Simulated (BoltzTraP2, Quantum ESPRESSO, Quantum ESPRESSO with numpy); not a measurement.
## CsH (invented, NiAs type): Seebeck coefficient, 600 K against p-type doping, fitted and tested on a withheld row

System: CsH (invented, NiAs type), 2 Cs and 2 H in the cell, space group P6_3/mmc. Cell as run: a = 4.280, b = 4.280, c = 7.678 Å, angles 90.0, 90.0, 120.0°, 4 atoms. From the study “Carriers in CsH (invented, NiAs type)”.

Method: DFT PBEsol, scalar-relativistic, plane waves, PseudoDojo norm-conserving pseudopotentials (Quantum ESPRESSO 7.5). Settings shared by all rows: cutoff 72 Ry. Semilocal functionals usually give gaps that are too small, and light masses that are too light along with them. Spin–orbit coupling is left out, which can shift and split bands of the heavier elements. The structure was built on a prototype and is not known to exist; its stability against other structures was not tested.

Boltzmann transport in rigid bands with a constant relaxation time, without phonon drag. Mean of the diagonal.

The table, with one value held back:

| p-type doping (cm⁻³) | Seebeck coefficient, 600 K (μV/K) |
| --- | --- |
| 1.000e17 | ? |
| 1.000e18 | 634.8 |
| 3.000e18 | 540.3 |
| 1.000e19 | 437.1 |
| 3.000e19 | 344.0 |
| 1.000e20 | 245.7 |
| 3.000e20 | 165.1 |
| 1.000e21 | 97.8 |

Q: Choose a law, fit it, and give the withheld Seebeck coefficient, 600 K (p-type doping = 1.000e17 cm⁻³).

**Law.** For a non-degenerate semiconductor the Seebeck coefficient moves by (k/e) ln 10 = 198 μV/K for each decade of carriers, a straight line in log10 n. Only rows with |S| over 200 μV/K (a picked bound, near the onset of degeneracy) and past any maximum of |S| are used. In symbols, S = c0 + c1 log10 n, with Seebeck coefficient, 600 K in μV/K.

**Fit.** Least squares on 5 rows: the means are 18.9908 for log10 n and 440.38 for the value; the sums about the means are Sxx = 2.50063 and Sxy = -487.331. So c1 = Sxy/Sxx = -194.883 and c0 = 440.38 − c1 × 18.9908 = 4141.37.

| p-type doping (cm⁻³) | log10 n | computed | fit | computed − fit |
| --- | --- | --- | --- | --- |
| 1.000e18 | 18 | 634.8 | 633.48 | 1.32 |
| 3.000e18 | 18.477 | 540.3 | 540.52 | -0.22 |
| 1.000e19 | 19 | 437.1 | 438.59 | -1.49 |
| 3.000e19 | 19.477 | 344.0 | 345.63 | -1.63 |
| 1.000e20 | 20 | 245.7 | 243.71 | 1.99 |

The slope is -195 μV/K a decade, 98 % of the non-degenerate 198.

**Prediction.** At p-type doping = 1.000e17 cm⁻³, log10 n = 17, so the law predicts 828.36 μV/K. The computed value is 833.2 μV/K, 4.84 above the prediction (0.6 % of it). The row lies beyond the fitted rows, so this is an extrapolation. The miss is 3.3 times the rms residual of the fit, 1.46.

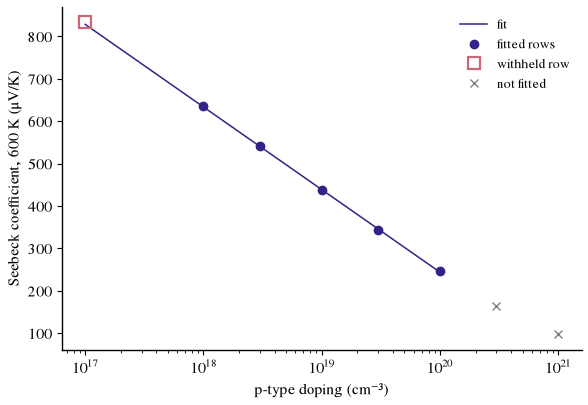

The rows, the fitted law and the withheld row.

Wall times in the study that this comes from, which may hold more runs than are used here (Quantum ESPRESSO's pw.x, PBEsol, CsH, 4 atoms, cutoff 72 Ry), all on 4 MPI ranks of Arm Neoverse V2, shared host:

| run | k-mesh | dense mesh | runs | wall time |
| --- | --- | --- | --- | --- |
| SCF | 6×6×4 | – | 2 | 11 to 15 s each |
| cell relaxation | 6×6×4 | – | 1 | 2.4 min |
| states at fixed density | 18×18×8 | 18×18×8 | 1 | 2.4 min |
| bands at fixed density | – | – | 2 | 58 s to 2.7 min each |

Each time is that of one step. Some steps read the files of earlier runs, which need not all be listed here.

[Hosts, paths, dates, database ids (printed as entryN), source tags and the programs' standing remarks are cut or masked in the printed files.]
